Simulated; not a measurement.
## Geometry relaxation of C2H10B2Si (part 1 of 3)

C2H10B2Si, computed with RKS BLYP-D4/STO-3G.

It belongs to a series of runs on one base structure; here: start relaxed. Figures and captions count atoms from 1; the log counts them from 0 in places.

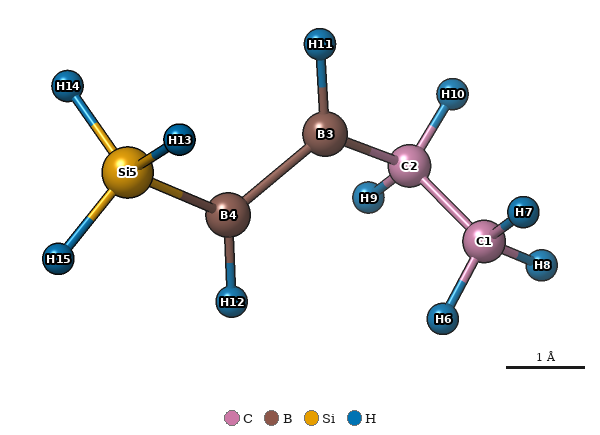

**Figure 1.** The structure as given in the input (ball-and-stick view, seen at a tilt; atoms are numbered from 1 in the order of the input). Bond lengths as drawn: B–B 1.69 Å, B–C 1.58 Å, B–H 1.17 to 1.22 Å, B–Si 1.90 Å, C–C 1.47 Å, C–H 1.09 to 1.17 Å and H–Si 1.45 to 1.51 Å.

**The input**
```yaml
crystal:
  periodic: [false, false, false]
  atoms:
    - { symbol: C, position_ang: [-1.4727, -1.3009, -1.3094] }
    - { symbol: C, position_ang: [-0.1302, -1.5778, -0.7922] }
    - { symbol: B, position_ang: [0.2556, -0.5951, 0.3852] }
    - { symbol: B, position_ang: [0.6415, 1.0274, 0.1192] }
    - { symbol: Si, position_ang: [1.1194, 2.1625, 1.5639] }
    - { symbol: H, position_ang: [-1.5547, -0.2126, -1.7441] }
    - { symbol: H, position_ang: [-2.2492, -1.3444, -0.5065] }
    - { symbol: H, position_ang: [-1.7438, -1.9565, -2.1338] }
    - { symbol: H, position_ang: [0.6193, -1.4692, -1.571] }
    - { symbol: H, position_ang: [-0.1088, -2.6184, -0.3916] }
    - { symbol: H, position_ang: [0.4614, -1.0384, 1.5005] }
    - { symbol: H, position_ang: [0.4493, 1.4731, -0.9444] }
    - { symbol: H, position_ang: [0.0354, 2.1845, 2.612] }
    - { symbol: H, position_ang: [2.3604, 1.6901, 2.1566] }
    - { symbol: H, position_ang: [1.2954, 3.5251, 1.085] }
basis:
  gaussian: { orbitals: STO-3G }
hamiltonian:
  xc: blyp
  dispersion: d4
relax:
  f_tol: 0.02
  max_steps: 40
scf:
  lower_state_search: "off"
```

Command:
```bash
dft run input.yaml --threads 1 --pin off --max-ram 2048MiB --backend cpu --events-out ev --progress --plain --runs-dir out
```

**What the program printed**
```
The last accepted step is kept in [file] (removed where the run ends without a failure and the disk answers)
Engine: dft, aarch64-unknown-linux-gnu
Functional definition: BLYP
  parameter beta = 0.0042
  parameter a = 0.04918
  parameter b = 0.132
  parameter c = 0.2533
  parameter d = 0.349
  exchange = b88_x(beta = beta)
  correlation = lyp_c(a = a, b = b, c = c, d = d)
these checks for a lower state are left out or cut short: stability, starts, cluster_reference, orbital_swaps, neighbouring_geometries, increment
561 factors; integrals over basis functions are off by at most 4.0e-5 eV
mean field evaluation 1: about -11326.4700 eV, gradient 1.7e1 eV
mean field evaluation 2: about -11326.6384 eV, gradient 1.4e1 eV
mean field evaluation 4: about -11327.3450 eV, gradient 4.7e-1 eV
mean field evaluation 8: about -11327.2052 eV, gradient 2.1e-2 eV
mean field -11327.20523566 eV, -416.2671145550 hartree, gradient 5.6e-6 eV, S^2 0.000000; 0 other end points of the search recorded, 0 dependent functions left out
the calculation of the forces begins
reference -11327.20553675 eV, -416.2671256199 hartree; 23, 23 occupied and 16, 16 virtual orbitals, 561 factors
relax step   1: F+E_penalty+E_count = -11327.82243898 eV  Δ(F+E_penalty+E_count) = +0.000e0 eV  max|allowed force component| = 3.637e0 eV/Å  Δτ_max = 0.0000 Å  (13 SCF iters, accepted)
these checks for a lower state are left out or cut short: stability, starts, cluster_reference, orbital_swaps, neighbouring_geometries, increment
561 factors; integrals over basis functions are off by at most 4.4e-5 eV
mean field evaluation 16: about -11327.4611 eV, gradient 6.3e0 eV
mean field -11327.50652629 eV, -416.2781867815 hartree, gradient 3.0e-6 eV, S^2 0.000000; 0 other end points of the search recorded, 0 dependent functions left out
[... from here on the field's lines of each further geometry are left out, up to the last ...]
relax step   2: F+E_penalty+E_count = -11328.10936802 eV  Δ(F+E_penalty+E_count) = -2.869e-1 eV  max|allowed force component| = 1.933e0 eV/Å  Δτ_max = 0.1943 Å  (16 SCF iters, accepted)
relax step   3: F+E_penalty+E_count = -11328.36160734 eV  Δ(F+E_penalty+E_count) = -2.522e-1 eV  max|allowed force component| = 8.757e-1 eV/Å  Δτ_max = 0.1313 Å  (16 SCF iters, accepted)
relax step   4: F+E_penalty+E_count = -11328.40343745 eV  Δ(F+E_penalty+E_count) = -4.183e-2 eV  max|allowed force component| = 8.854e-2 eV/Å  Δτ_max = 0.0766 Å  (15 SCF iters, accepted)
relax step   5: F+E_penalty+E_count = -11328.40535445 eV  Δ(F+E_penalty+E_count) = -1.917e-3 eV  max|allowed force component| = 2.422e-1 eV/Å  Δτ_max = 0.0560 Å  (16 SCF iters, accepted)
relax step   6: F+E_penalty+E_count = -11328.41649604 eV  Δ(F+E_penalty+E_count) = -1.114e-2 eV  max|allowed force component| = 2.467e-1 eV/Å  Δτ_max = 0.0482 Å  (15 SCF iters, accepted)
relax step   7: F+E_penalty+E_count = -11328.47017252 eV  Δ(F+E_penalty+E_count) = -5.368e-2 eV  max|allowed force component| = 4.482e-1 eV/Å  Δτ_max = 0.2000 Å  (15 SCF iters, accepted)
relax step   8: F+E_penalty+E_count = -11328.54397765 eV  Δ(F+E_penalty+E_count) = -7.381e-2 eV  max|allowed force component| = 6.666e-1 eV/Å  Δτ_max = 0.1898 Å  (16 SCF iters, accepted)
relax step   9: F+E_penalty+E_count = -11328.68631670 eV  Δ(F+E_penalty+E_count) = -1.423e-1 eV  max|allowed force component| = 7.360e-1 eV/Å  Δτ_max = 0.1921 Å  (16 SCF iters, accepted)
relax step  10: F+E_penalty+E_count = -11328.80827669 eV  Δ(F+E_penalty+E_count) = -1.220e-1 eV  max|allowed force component| = 5.524e-1 eV/Å  Δτ_max = 0.2000 Å  (16 SCF iters, accepted)
relax step  11: F+E_penalty+E_count = -11328.82629142 eV  Δ(F+E_penalty+E_count) = -1.801e-2 eV  max|allowed force component| = 2.480e0 eV/Å  Δτ_max = 0.1949 Å  (16 SCF iters, accepted)
relax step  12: F+E_penalty+E_count = -11328.98334993 eV  Δ(F+E_penalty+E_count) = -1.571e-1 eV  max|allowed force component| = 3.148e-1 eV/Å  Δτ_max = 0.1948 Å  (15 SCF iters, accepted)
relax step  13: F+E_penalty+E_count = -11329.04833363 eV  Δ(F+E_penalty+E_count) = -6.498e-2 eV  max|allowed force component| = 2.915e-1 eV/Å  Δτ_max = 0.1999 Å  (16 SCF iters, accepted)
relax step  14: F+E_penalty+E_count = -11329.10419119 eV  Δ(F+E_penalty+E_count) = -5.586e-2 eV  max|allowed force component| = 4.024e-1 eV/Å  Δτ_max = 0.1947 Å  (14 SCF iters, accepted)
relax step  15: F+E_penalty+E_count = -11329.14327902 eV  Δ(F+E_penalty+E_count) = -3.909e-2 eV  max|allowed force component| = 3.400e-1 eV/Å  Δτ_max = 0.1905 Å  (14 SCF iters, accepted)
relax step  16: F+E_penalty+E_count = -11329.16786496 eV  Δ(F+E_penalty+E_count) = -2.459e-2 eV  max|allowed force component| = 2.732e-1 eV/Å  Δτ_max = 0.2000 Å  (15 SCF iters, accepted)
relax step  17: F+E_penalty+E_count = -11329.17918777 eV  Δ(F+E_penalty+E_count) = -1.132e-2 eV  max|allowed force component| = 1.087e-1 eV/Å  Δτ_max = 0.0750 Å  (15 SCF iters, accepted)
relax step  18: F+E_penalty+E_count = -11329.18132167 eV  Δ(F+E_penalty+E_count) = -2.134e-3 eV  max|allowed force component| = 3.064e-2 eV/Å  Δτ_max = 0.0270 Å  (16 SCF iters, accepted)
relax step  19: F+E_penalty+E_count = -11329.18231543 eV  Δ(F+E_penalty+E_count) = -9.938e-4 eV  max|allowed force component| = 2.432e-2 eV/Å  Δτ_max = 0.0330 Å  (16 SCF iters, accepted)
relax step  20: F+E_penalty+E_count = -11329.18348228 eV  Δ(F+E_penalty+E_count) = -1.167e-3 eV  max|allowed force component| = 6.100e-2 eV/Å  Δτ_max = 0.0995 Å  (15 SCF iters, accepted)
relax step  21: F+E_penalty+E_count = -11329.18408493 eV  Δ(F+E_penalty+E_count) = -6.027e-4 eV  max|allowed force component| = 4.771e-2 eV/Å  Δτ_max = 0.0146 Å  (11 SCF iters, accepted)
relax step  22: F+E_penalty+E_count = -11329.18547403 eV  Δ(F+E_penalty+E_count) = -1.389e-3 eV  max|allowed force component| = 2.910e-2 eV/Å  Δτ_max = 0.0764 Å  (15 SCF iters, accepted)
relax step  23: F+E_penalty+E_count = -11329.18584180 eV  Δ(F+E_penalty+E_count) = -3.678e-4 eV  max|allowed force component| = 9.390e-2 eV/Å  Δτ_max = 0.1106 Å  (15 SCF iters, accepted)
relax step  24: F+E_penalty+E_count = -11329.18660097 eV  Δ(F+E_penalty+E_count) = -7.592e-4 eV  max|allowed force component| = 4.752e-2 eV/Å  Δτ_max = 0.0169 Å  (16 SCF iters, accepted)
relax step  25: F+E_penalty+E_count = -11329.18706410 eV  Δ(F+E_penalty+E_count) = -4.631e-4 eV  max|allowed force component| = 2.430e-2 eV/Å  Δτ_max = 0.0068 Å  (12 SCF iters, accepted)
relax step  26: F+E_penalty+E_count = -11329.18732876 eV  Δ(F+E_penalty+E_count) = -2.647e-4 eV  max|allowed force component| = 9.219e-3 eV/Å  Δτ_max = 0.0262 Å  (16 SCF iters, accepted)
relax step  27: F+E_penalty+E_count = -11329.18775515 eV  Δ(F+E_penalty+E_count) = -4.264e-4 eV  max|allowed force component| = 2.234e-2 eV/Å  Δτ_max = 0.0594 Å  (15 SCF iters, accepted)
relax step  28: F+E_penalty+E_count = -11329.18798952 eV  Δ(F+E_penalty+E_count) = -2.344e-4 eV  max|allowed force component| = 3.565e-2 eV/Å  Δτ_max = 0.0440 Å  (15 SCF iters, accepted)
relax step  29: F+E_penalty+E_count = -11329.18822695 eV  Δ(F+E_penalty+E_count) = -2.374e-4 eV  max|allowed force component| = 2.929e-2 eV/Å  Δτ_max = 0.0221 Å  (16 SCF iters, accepted)
relax step  30: F+E_penalty+E_count = -11329.18860039 eV  Δ(F+E_penalty+E_count) = -3.734e-4 eV  max|allowed force component| = 2.002e-2 eV/Å  Δτ_max = 0.0520 Å  (15 SCF iters, accepted)
relax step  31: F+E_penalty+E_count = -11329.18829678 eV  Δ(F+E_penalty+E_count) = +3.036e-4 eV  max|allowed force component| = 7.534e-2 eV/Å  Δτ_max = 0.0893 Å  (15 SCF iters, rejected (line search))
relax step  32: F+E_penalty+E_count = -11329.18880926 eV  Δ(F+E_penalty+E_count) = -2.089e-4 eV  max|allowed force component| = 1.998e-2 eV/Å  Δτ_max = 0.0440 Å  (15 SCF iters, accepted)
relax step  33: F+E_penalty+E_count = -11329.18881996 eV  Δ(F+E_penalty+E_count) = -1.070e-5 eV  max|allowed force component| = 3.532e-2 eV/Å  Δτ_max = 0.0437 Å  (15 SCF iters, accepted)
relax step  34: F+E_penalty+E_count = -11329.18892692 eV  Δ(F+E_penalty+E_count) = -1.070e-4 eV  max|allowed force component| = 2.411e-2 eV/Å  Δτ_max = 0.0041 Å  (11 SCF iters, accepted)
the calculation of the forces begins
reference -11328.58735380 eV, -416.3179064597 hartree; 23, 23 occupied and 16, 16 virtual orbitals, 562 factors
relax step  35: F+E_penalty+E_count = -11329.18907005 eV  Δ(F+E_penalty+E_count) = -1.431e-4 eV  max|allowed force component| = 7.342e-3 eV/Å  Δτ_max = 0.0080 Å  (11 SCF iters, accepted)
these checks for a lower state are left out or cut short: stability, starts, cluster_reference, orbital_swaps, neighbouring_geometries, increment
562 factors; integrals over basis functions are off by at most 5.5e-5 eV
mean field evaluation 256: about -11328.5872 eV, gradient 2.6e-6 eV
mean field -11328.58719334 eV, -416.3179005629 hartree, gradient 2.6e-6 eV, S^2 0.000000; 0 other end points of the search recorded, 0 dependent functions left out
the calculation of the forces begins
reference -11328.58750199 eV, -416.3179119057 hartree; 23, 23 occupied and 16, 16 virtual orbitals, 562 factors
relax step  36: F+E_penalty+E_count = -11329.18913266 eV  Δ(F+E_penalty+E_count) = -6.261e-5 eV  max|allowed force component| = 5.633e-3 eV/Å  Δτ_max = 0.0204 Å  (16 SCF iters, accepted)
```

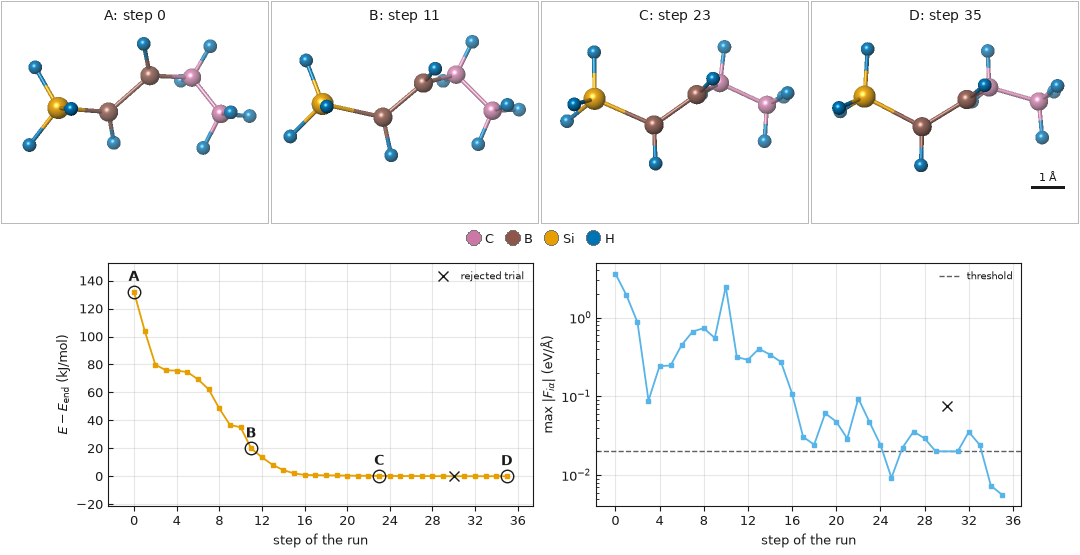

**Figure 2.** Frames of the relaxation (ball-and-stick view, seen at a tilt) above the curves, on which the letters mark them (the first geometry is step 0 here and step 1 in the log).

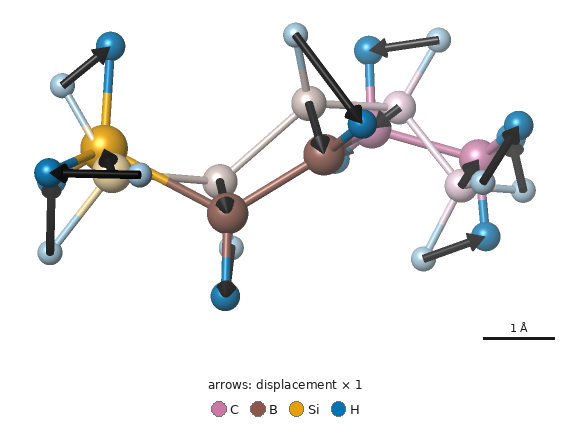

**Figure 3.** Start (faint) and end (solid) with the displacements as black arrows, at true length (ball-and-stick view, seen at a tilt). The two geometries are laid on each other by the best rigid fit. Over 35 geometry steps the energy falls by 131.9 kJ/mol. The largest force component goes from 3.6 to 0.0056 eV/Å. The line search rejected the trial step at point 30 (counted from 0) and went back. The largest moves after the best rigid fit, 1.77 Å, are those of H11 and H12. Largest moves by element: H 1.77 Å, B 0.96 Å, C 0.56 Å, Si 0.49 Å. Among the contacts that change: C1–C2 1.465 → 1.579 Å, B4–Si5 1.898 → 1.981 Å, B3–B4 1.689 → 1.608 Å, C1–H6 1.175 → 1.109 Å. Among the angles that change: B3–C2–H9 107.7° → 113.9°, B3–B4–H12 118.2° → 123.2°, B4–Si5–H14 109.3° → 114.1°. (Atoms are counted from 1 in the order of the input.)

```
Total energy: -11329.18944131 eV, -416.3400327679 hartree
Atom 0 at    -1.242396    -1.785448    -1.507092 Å, force    -0.002635    -0.001066    -0.004264 eV/Å
Atom 1 at    -0.037511    -1.056914    -0.793407 Å, force    -0.001848    -0.000297     0.002004 eV/Å
Atom 2 at    -0.538076    -0.149271     0.425377 Å, force     0.001432    -0.004220    -0.003770 eV/Å
Atom 3 at    -0.151769     1.401345     0.604482 Å, force     0.000668     0.005633     0.003704 eV/Å
Atom 4 at     1.514217     1.927183     1.539233 Å, force    -0.000952    -0.002304    -0.000287 eV/Å
Atom 5 at    -1.942921    -1.049023    -1.950725 Å, force     0.003027    -0.003099     0.002301 eV/Å
Atom 6 at    -1.807153    -2.410246    -0.786511 Å, force     0.001776     0.002258     0.000306 eV/Å
Atom 7 at    -0.870444    -2.439151    -2.322877 Å, force     0.000313     0.001218     0.001352 eV/Å
Atom 8 at     0.549289    -0.502309    -1.555201 Å, force    -0.001249    -0.001214     0.000248 eV/Å
Atom 9 at     0.636558    -1.842642    -0.376294 Å, force    -0.001271     0.002922    -0.001841 eV/Å
Atom 10 at    -1.181793    -0.712455     1.249752 Å, force    -0.000635     0.002288     0.000785 eV/Å
Atom 11 at    -0.812902     2.286569     0.180741 Å, force     0.001185    -0.002632    -0.001324 eV/Å
Atom 12 at     1.214816     2.860659     2.617932 Å, force     0.000921    -0.000945    -0.000727 eV/Å
Atom 13 at     2.254551     0.811086     2.106405 Å, force     0.000750     0.001873     0.000032 eV/Å
Atom 14 at     2.393834     2.610017     0.597583 Å, force    -0.001481    -0.000417     0.001481 eV/Å
Dipole moment:     0.028401    -0.034209    -0.054465 e Å
Checks for a lower state left out: stability, starts, cluster_reference, orbital_swaps, neighbouring_geometries, increment
```

**Trajectory as extended XYZ (Å, eV, eV/Å), 36 frames, from step=1 to step=36**
```
15
Properties=species:S:1:pos:R:3:forces:R:3 step=1 energy=-11327.82244
C    -1.4727   -1.3009   -1.3094   -3.5040   3.6367  -1.5181
C    -0.1302   -1.5778   -0.7922    2.3512  -1.2747   2.8784
B     0.2556   -0.5951    0.3852    1.0863  -0.6383   1.0080
B     0.6415    1.0274    0.1192   -1.0935  -0.3529  -0.6803
Si    1.1194    2.1625    1.5639   -0.3012   1.1313   1.0754
H    -1.5547   -0.2126   -1.7441    0.2159  -1.7806   0.7351
H    -2.2492   -1.3444   -0.5065    0.1102  -0.2847  -0.3345
H    -1.7438   -1.9565   -2.1338   -0.4095  -0.7003  -0.5061
H     0.6193   -1.4692   -1.5710    0.6819  -0.0657  -0.8638
H    -0.1088   -2.6184   -0.3916    0.1865  -0.0202  -0.4744
H     0.4614   -1.0384    1.5005   -0.5134   0.0898  -0.7725
H     0.4493    1.4731   -0.9444    0.1857   0.2029  -0.4141
H     0.0354    2.1845    2.6120    0.8009  -0.1261  -0.6726
H     2.3604    1.6901    2.1566    0.0605   0.0584   0.2291
H     1.2954    3.5251    1.0850    0.1425   0.1242   0.3103
15
Properties=species:S:1:pos:R:3:forces:R:3 step=2 energy=-11328.10937
C    -1.5045   -1.2784   -1.3145   -1.2012   0.9211  -0.3457
C    -0.1050   -1.6513   -0.7844    1.6275  -0.4706   0.4543
B     0.3927   -0.6771    0.3771   -1.9326   0.2603   1.1142
B     0.4888    1.0579    0.1514    1.7185  -0.5948  -1.2347
Si    1.1264    2.2717    1.5494   -0.5315   0.3162   0.6311
H    -1.5487   -0.2224   -1.6901    0.1299  -0.3766   0.1859
H    -2.2801   -1.3749   -0.5240    0.0982  -0.0141   0.0102
H    -1.8179   -1.9293   -2.1535    0.1195  -0.1589  -0.0704
H     0.6255   -1.5572   -1.6152   -0.0058  -0.0354  -0.3942
H    -0.0944   -2.7260   -0.4847   -0.0820   0.2003  -0.0142
H     0.3593   -1.1326    1.5022    0.5718   0.2152  -0.6823
H     0.5284    1.4542   -0.9875   -0.5575  -0.0828   0.5618
H     0.1133    2.2482    2.6048    0.0786   0.1484   0.0414
H     2.3426    1.7937    2.2010    0.0177  -0.1349  -0.1761
H     1.3519    3.6731    1.1975   -0.0513  -0.1936  -0.0814
15
Properties=species:S:1:pos:R:3:forces:R:3 step=3 energy=-11328.36161
C    -1.5228   -1.2542   -1.3073   -0.2613  -0.0389  -0.2853
C    -0.0896   -1.6481   -0.7554    0.2101   0.3051   0.1577
B     0.3111   -0.6696    0.4545    0.0633  -0.1900  -0.8757
B     0.6010    1.0001    0.1151    0.0102   0.2963   0.6148
Si    1.0960    2.2727    1.5713    0.0970  -0.5861  -0.5235
H    -1.5293   -0.2043   -1.6687    0.0423  -0.0339   0.0388
H    -2.3426   -1.3620   -0.5671    0.1844  -0.0563   0.1597
H    -1.7713   -1.9086   -2.1715   -0.0017   0.0609   0.0600
H     0.5864   -1.5223   -1.6422    0.0239   0.1094   0.3701
H    -0.0679   -2.7240   -0.4955   -0.1553  -0.1175   0.0742
H     0.4174   -1.1198    1.5407   -0.0715  -0.0450   0.1259
H     0.5301    1.3983   -0.9928    0.0023  -0.0200  -0.1394
H     0.1179    2.2425    2.6359   -0.2027   0.0090   0.2186
H     2.3512    1.8034    2.1441    0.0526   0.0208   0.0749
H     1.2906    3.6451    1.1684    0.0063   0.2862  -0.0707
```

Run time: the BLYP-D4/STO-3G relaxation behind this (15 atoms in its input) took 66 s of wall time on one thread of Arm Neoverse V2, with a peak memory of 0.12 GiB. The host was shared, so the time is rough. The program was a development build.
